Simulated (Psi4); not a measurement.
## Energy and gradient calculation, with input and output: BH$_{2}$Cl (charge −1)

- system: BH$_{2}$Cl, charge −1, multiplicity 2
- method: B3LYP/6-31G*, UKS (Psi4 1.11)

The geometry comes from this level: GFN2-xTB.

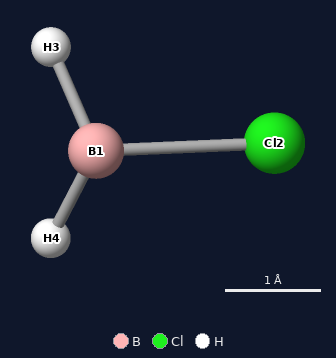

**Figure 1.** The input geometry (ball-and-stick view, seen at a tilt; atoms are numbered from 1 in the order of the input).

### Input file (job.dat)
```
memory 1600 MB

molecule geom {
  -1 2
  B     -0.13745868    -0.36721158    -0.63734793
  Cl     2.62702167     0.11784332     1.67193519
  H     -1.82163929    -1.42211340     0.50007822
  H     -0.66794260     1.67146276    -1.53466548
  units au
  symmetry c1
}

set basis 6-31G*
set reference uks
set puream true
set e_convergence 1e-09
set d_convergence 1e-08
set scf_type pk
set dft_radial_points 99
set dft_spherical_points 590
set maxiter 200

energy_value, wavefunction = gradient("b3lyp", return_wfn=True)
oeprop(wavefunction, "DIPOLE", "QUADRUPOLE", "LOWDIN_CHARGES", title="B3LYP")
print_variables()
```

Hardware: 1 thread of Intel Xeon (Sapphire Rapids), 64 GiB of memory available, shared host.

Launched with:
```bash
psi4 -n 1 job.dat job.out
```

### What the program printed
```
Psi4 1.11 release

gradient() will perform analytic gradient computation.

   => Loading Basis Set <=

    Name: 6-31G*
    Role: ORBITAL
    Keyword: BASIS

         ---------------------------------------------------------
                                   SCF
                              UKS Reference
                        1 Threads,   1525 MiB Core
         ---------------------------------------------------------

  ==> Geometry <==

    Molecular point group: c1
    Full point group: C1

    Geometry (in Bohr), charge = -1, multiplicity = 2:

       Center              X                  Y                   Z               Mass
    ------------   -----------------  -----------------  -----------------  -----------------
         B           -1.967726993879    -0.374075003022    -1.687612879190    11.009305360000
         CL           0.796753356121     0.110979896978     0.621670240810    34.968852682000
         H           -3.651907603879    -1.428976823022    -0.550186729190     1.007825032230
         H           -2.498210913879     1.664599336978    -2.584930429190     1.007825032230

  Running in c1 symmetry.

  Rotational constants: A =      6.57241  B =      0.44360  C =      0.42482 [cm^-1]
  Rotational constants: A = 197035.96522  B =  13298.72379  C =  12735.67838 [MHz]
  Nuclear repulsion =   35.018506621625811

  Charge       = -1
  Multiplicity = 2
  Electrons    = 25
  Nalpha       = 13
  Nbeta        = 12

  ==> Algorithm <==

  SCF Algorithm Type is PK.
  DIIS enabled.
  MOM disabled.
  Fractional occupation disabled.
  Guess Type is SAD.
  Energy threshold   = 1.00e-09
  Density threshold  = 1.00e-08
  Integral threshold = 1.00e-12

  ==> Primary Basis <==

  Basis Set: 6-31G*
    Blend: 6-31G*
    Number of shells: 18
    Number of basis functions: 36
    Number of Cartesian functions: 38
    Spherical Harmonics?: true
    Max angular momentum: 2

  ==> DFT Potential <==

   => LibXC <=

    Version 7.1.2

   => Composite Functional: B3LYP <=

    B3LYP Hyb-GGA Exchange-Correlation Functional

    Deriv               =              1
    GGA                 =           TRUE
    Meta                =          FALSE

    Exchange Hybrid     =           TRUE
    MP2 Hybrid          =          FALSE

   => Exchange Functionals <=

    0.0800   Slater exchange
    0.7200         Becke 88

   => Exact (HF) Exchange <=

    0.2000               HF

   => Correlation Functionals <=

    0.1900   Vosko, Wilk & Nusair (VWN5_RPA)
    0.8100   Lee, Yang & Parr

   => LibXC Density Thresholds  <==

    XC_HYB_GGA_XC_B3LYP:  1.00E-15

   => Molecular Quadrature <=

    Radial Scheme          =       TREUTLER
    Pruning Scheme         =           NONE
    Nuclear Scheme         =       TREUTLER

    Blocking Scheme        =         OCTREE
    BS radius alpha        =              1
    Pruning alpha          =              1
    Radial Points          =             99
    Spherical Points       =            590
    Total Points           =         219703
    Total Blocks           =           1650
    Max Points             =            256
    Max Functions          =             36
    Weights Tolerance      =       1.00E-15

  ==> Integral Setup <==

  Using in-core PK algorithm.
   Calculation information:
      Number of atoms:                   4
      Number of AO shells:              18
      Number of primitives:             50
      Number of atomic orbitals:        38
      Number of basis functions:        36

      Integral cutoff                 1.00e-12
      Number of threads:                 1

  Performing in-core PK
  Using 444222 doubles for integral storage.
  We computed 14509 shell quartets total.
  Whereas there are 14706 unique shell quartets.

  ==> DiskJK: Disk-Based J/K Matrices <==

    J tasked:                  Yes
    K tasked:                  Yes
    wK tasked:                  No
    Memory [MiB]:              939
    Schwarz Cutoff:          1E-12

  Cached 100.0% of DFT collocation blocks in 0.200 [GiB].

  Minimum eigenvalue in the overlap matrix is 1.5089670092E-02.
  Reciprocal condition number of the overlap matrix is 3.9744699636E-03.
    Using symmetric orthogonalization.

  ==> Pre-Iterations <==

  SCF Guess: Superposition of Atomic Densities via on-the-fly atomic UHF (no occupation information).

   -------------------------
    Irrep   Nso     Nmo
   -------------------------
     A         36      36
   -------------------------
    Total      36      36
   -------------------------

  ==> Iterations <==

                        Total Energy        Delta E     RMS |[F,P]|

   @UKS iter SAD:  -485.78609633070016   -4.85786e+02   0.00000e+00
   @UKS iter   1:  -486.13707360841295   -3.50977e-01   1.04142e-02 ADIIS/DIIS
   @UKS iter   2:  -486.17673850023652   -3.96649e-02   8.66454e-03 ADIIS/DIIS
   @UKS iter   3:  -486.24638229685615   -6.96438e-02   8.26721e-04 ADIIS/DIIS
   @UKS iter   4:  -486.24687431015781   -4.92013e-04   2.12859e-04 ADIIS/DIIS
   @UKS iter   5:  -486.24690886026860   -3.45501e-05   8.55983e-05 DIIS
   @UKS iter   6:  -486.24691586714238   -7.00687e-06   1.52004e-05 DIIS
   @UKS iter   7:  -486.24691622508914   -3.57947e-07   3.81245e-06 DIIS
   @UKS iter   8:  -486.24691625061695   -2.55278e-08   5.98997e-07 DIIS
   @UKS iter   9:  -486.24691625132510   -7.08155e-10   1.68759e-07 DIIS
   @UKS iter  10:  -486.24691625136239   -3.72893e-11   5.56606e-08 DIIS
   @UKS iter  11:  -486.24691625136626   -3.86535e-12   1.18998e-08 DIIS
   @UKS iter  12:  -486.24691625136671   -4.54747e-13   1.82198e-09 DIIS
  Energy and wave function converged.

  ==> Post-Iterations <==

   Electrons on quadrature grid:
      Nalpha   =   12.9999999837 ; deviation = -1.629e-08
      Nbeta    =   12.0000000073 ; deviation = 7.318e-09
      Ntotal   =   24.9999999910 ; deviation = -8.968e-09

   @Spin Contamination Metric:   1.876064087E-03
   @S^2 Expected:                7.500000000E-01
   @S^2 Observed:                7.518760641E-01
   @S   Expected:                5.000000000E-01
   @S   Observed:                5.000000000E-01

    Orbital Energies [Eh]
    ---------------------

    Alpha Occupied:

       1A   -101.264661     2A     -9.196204     3A     -6.955894
       4A     -6.952094     5A     -6.951217     6A     -6.497024
       7A     -0.560718     8A     -0.251900     9A     -0.122320
      10A     -0.116220    11A     -0.087446    12A     -0.047493
      13A      0.082116

    Alpha Virtual:

      14A      0.308109    15A      0.390945    16A      0.402333
      17A      0.609593    18A      0.631064    19A      0.635477
      20A      0.655847    21A      0.697248    22A      0.698545
      23A      0.712971    24A      0.918281    25A      1.079555
      26A      1.087636    27A      1.116979    28A      1.128769
      29A      1.141385    30A      1.163056    31A      1.279496
      32A      1.601891    33A      1.607068    34A      1.760641
      35A      2.028796    36A      2.035075

    Beta Occupied:

       1A   -101.264249     2A     -9.195803     3A     -6.955674
       4A     -6.950959     5A     -6.950845     6A     -6.487590
       7A     -0.557445     8A     -0.233253     9A     -0.117491
      10A     -0.109828    11A     -0.078074    12A     -0.044480

    Beta Virtual:

      13A      0.222870    14A      0.324058    15A      0.401103
      16A      0.419956    17A      0.612967    18A      0.637953
      19A      0.641262    20A      0.681597    21A      0.700857
      22A      0.717035    23A      0.736286    24A      0.938767
      25A      1.082685    26A      1.099008    27A      1.121369
      28A      1.133045    29A      1.149451    30A      1.179661
      31A      1.296439    32A      1.630190    33A      1.649889
      34A      1.822240    35A      2.053348    36A      2.053651

    Final Occupation by Irrep:
              A
    DOCC [    12 ]
    SOCC [     1 ]
    NA   [    13 ]
    NB   [    12 ]

  @UKS Final Energy:  -486.24691625136671

   => Energetics <=

    Nuclear Repulsion Energy =             35.0185066216258107
    One-Electron Energy =                -745.5488198637192454
    Two-Electron Energy =                 251.1287950104674564
    DFT Exchange-Correlation Energy =     -26.8453980197406601
    Empirical Dispersion Energy =           0.0000000000000000
    VV10 Nonlocal Energy =                  0.0000000000000000
    Total Energy =                       -486.2469162513667129

  UHF NO Occupations:
  HONO-2 :   11  A 1.9997874
  HONO-1 :   12  A 1.9995005
  HONO-0 :   13  A 1.0000000
  LUNO+0 :   14  A 0.0004995
  LUNO+1 :   15  A 0.0002126
  LUNO+2 :   16  A 0.0001542
  LUNO+3 :   17  A 0.0000670

Computation Completed

Properties will be evaluated at   0.000000,   0.000000,   0.000000 [a0]

Properties computed using the SCF density matrix

 Multipole Moments:

 ------------------------------------------------------------------------------------
     Multipole            Electronic (a.u.)      Nuclear  (a.u.)        Total (a.u.)
 ------------------------------------------------------------------------------------

 L = 1.  Multiply by 2.5417464519 to convert [e a0] to [Debye]
 Dipole X            :          3.3363485           -2.4439464            0.8924020
 Dipole Y            :         -0.0738472            0.2519057            0.1780586
 Dipole Z            :          1.7826039           -1.0047875            0.7778164
 Magnitude           :                                                    1.1971151

 ------------------------------------------------------------------------------------

	total time  =         10 seconds =       0.17 minutes

         ------------------------------------------------------------
                                   SCF GRAD
         ------------------------------------------------------------

  ==> Geometry <==

    Molecular point group: c1
    Full point group: C1

    Geometry (in Bohr), charge = -1, multiplicity = 2:

       Center              X                  Y                   Z               Mass
    ------------   -----------------  -----------------  -----------------  -----------------
         B           -1.967726993879    -0.374075003022    -1.687612879190    11.009305360000
         CL           0.796753356121     0.110979896978     0.621670240810    34.968852682000
         H           -3.651907603879    -1.428976823022    -0.550186729190     1.007825032230
         H           -2.498210913879     1.664599336978    -2.584930429190     1.007825032230

  Nuclear repulsion =   35.018506621625811

  ==> Basis Set <==

  Basis Set: 6-31G*
    Blend: 6-31G*
    Number of shells: 18
    Number of basis functions: 36
    Number of Cartesian functions: 38
    Spherical Harmonics?: true
    Max angular momentum: 2

  ==> DirectJKGrad: Integral-Direct SCF Gradients <==

    Gradient:                    1
    J tasked:                  Yes
    K tasked:                  Yes
    wK tasked:                  No
    Integrals threads:           1
    Schwarz Cutoff:          1E-12

  ==> DFT Potential <==

   => LibXC <=

    Version 7.1.2

   => Composite Functional: B3LYP <=

    B3LYP Hyb-GGA Exchange-Correlation Functional

    Deriv               =              1
    GGA                 =           TRUE
    Meta                =          FALSE

    Exchange Hybrid     =           TRUE
    MP2 Hybrid          =          FALSE

   => Exchange Functionals <=

    0.0800   Slater exchange
    0.7200         Becke 88

   => Exact (HF) Exchange <=

    0.2000               HF

   => Correlation Functionals <=

    0.1900   Vosko, Wilk & Nusair (VWN5_RPA)
    0.8100   Lee, Yang & Parr

   => LibXC Density Thresholds  <==

    XC_HYB_GGA_XC_B3LYP:  1.00E-15

   => Molecular Quadrature <=

    Radial Scheme          =       TREUTLER
    Pruning Scheme         =           NONE
    Nuclear Scheme         =       TREUTLER

    Blocking Scheme        =         OCTREE
    BS radius alpha        =              1
    Pruning alpha          =              1
    Radial Points          =             99
    Spherical Points       =            590
    Total Points           =         219703
    Total Blocks           =           1650
    Max Points             =            256
    Max Functions          =             36
    Weights Tolerance      =       1.00E-15

  -Total Gradient:
     Atom            X                  Y                   Z
    ------   -----------------  -----------------  -----------------
       1        0.005389911582    -0.003625648573    -0.002566834718
       2       -0.008201197553     0.000351957061    -0.004053551955
       3        0.002319313773     0.004037378139     0.001757896664
       4        0.000493044858    -0.000764295937     0.004862172226

	total time  =          1 seconds =       0.02 minutes

Properties will be evaluated at   0.000000,   0.000000,   0.000000 [a0]

Properties computed using the B3LYP density matrix

 Multipole Moments:

 ------------------------------------------------------------------------------------
     Multipole            Electronic (a.u.)      Nuclear  (a.u.)        Total (a.u.)
 ------------------------------------------------------------------------------------

 L = 1.  Multiply by 2.5417464519 to convert [e a0] to [Debye]
 Dipole X            :          3.3363485           -2.4439464            0.8924020
 Dipole Y            :         -0.0738472            0.2519057            0.1780586
 Dipole Z            :          1.7826039           -1.0047875            0.7778164
 Magnitude           :                                                    1.1971151

 L = 2.  Multiply by 1.3450342976 to convert [e a0^2] to [Debye ang]
 Quadrupole XX       :        -70.9972485           49.7291050          -21.2681435
 Quadrupole XY       :         -6.8332724            6.2435598           -0.5897126
 Quadrupole XZ       :        -36.1268861           33.4911431           -2.6357431
 Quadrupole YY       :        -23.9697051            5.7219074          -18.2477977
 Quadrupole YZ       :         -1.2087059            0.8126789           -0.3960271
 Quadrupole ZZ       :        -48.1026987           27.7948130          -20.3078857
 Traceless XX        :        -23.3073644           21.9804965           -1.3268679
 Traceless YY        :         23.7201790          -22.0267011            1.6934779
 Traceless ZZ        :         -0.4128146            0.0462045           -0.3666100

 ------------------------------------------------------------------------------------
  Lowdin Charges: (a.u.)
   Center  Symbol    Alpha    Beta     Spin     Total
       1     B     3.28125  2.31030  0.97095 -0.59155
       2    CL     8.68608  8.63798  0.04810 -0.32406
       3     H     0.51633  0.52587 -0.00953 -0.04220
       4     H     0.51634  0.52585 -0.00951 -0.04219

  Total alpha = 13.00000, Total beta = 12.00000, Total charge = -1.00000

  Variable Map:
  ----------------------------------------------------------------------------
  "CURRENT ENERGY"              =>    -486.246916251367
  "CURRENT REFERENCE ENERGY"    =>    -486.246916251367
  "DD SOLVATION ENERGY"         =>       0.000000000000
  "DFT FUNCTIONAL TOTAL ENERGY" =>    -486.246916251367
  "DFT TOTAL ENERGY"            =>    -486.246916251367
  "DFT VV10 ENERGY"             =>       0.000000000000
  "DFT XC ENERGY"               =>     -26.845398019741
  "GRID ELECTRONS ALPHA"        =>      12.999999983714
  "GRID ELECTRONS BETA"         =>      12.000000007318
  "GRID ELECTRONS TOTAL"        =>      24.999999991032
  "NUCLEAR REPULSION ENERGY"    =>      35.018506621626
  "ONE-ELECTRON ENERGY"         =>    -745.548819863719
  "PCM POLARIZATION ENERGY"     =>       0.000000000000
  "PE ENERGY"                   =>       0.000000000000
  "SCF ITERATION ENERGY"        =>    -486.246916251367
  "SCF ITERATIONS"              =>      12.000000000000
  "SCF TOTAL ENERGY"            =>    -486.246916251367
  "TWO-ELECTRON ENERGY"         =>     251.128795010467
  "XC GRID RADIAL POINTS"       =>      99.000000000000
  "XC GRID SPHERICAL POINTS"    =>     590.000000000000
  "XC GRID TOTAL POINTS"        =>  219703.000000000000

  Array Variable Map:
  ----------------------------------------------------------------------------
  "B3LYP DIPOLE"                =>       0.892402040117 ... 0.777816446452 1 by 3
  "B3LYP QUADRUPOLE"            =>     -21.268143525092 ... -20.307885686229 1 by 6
  "CURRENT DIPOLE"              =>       0.892402040117 ... 0.777816446452 1 by 3
  "CURRENT GRADIENT"            =>       0.005389911582 ... 0.004862172226 4 by 3
  "DFT TOTAL GRADIENT"          =>       0.005389911582 ... 0.004862172226 4 by 3
  "SCF DIPOLE"                  =>       0.892402040117 ... 0.777816446452 1 by 3
  "SCF TOTAL ENERGIES"          =>    -485.786096330700 ... -486.246916251367 1 by 13
  "SCF TOTAL GRADIENT"          =>       0.005389911582 ... 0.004862172226 4 by 3

    Psi4 run time: 0:00:10.72
```

### Summary

- outcome: converged
- total energy: −486.246916 hartree
- basis functions: 36
- largest force: 0.471 eV/Å
- ⟨S²⟩: 0.752
- wall time: 13 s
- peak memory: 0.43 GiB

### Notes

The record of the run, not the program, notes: unbound anion.
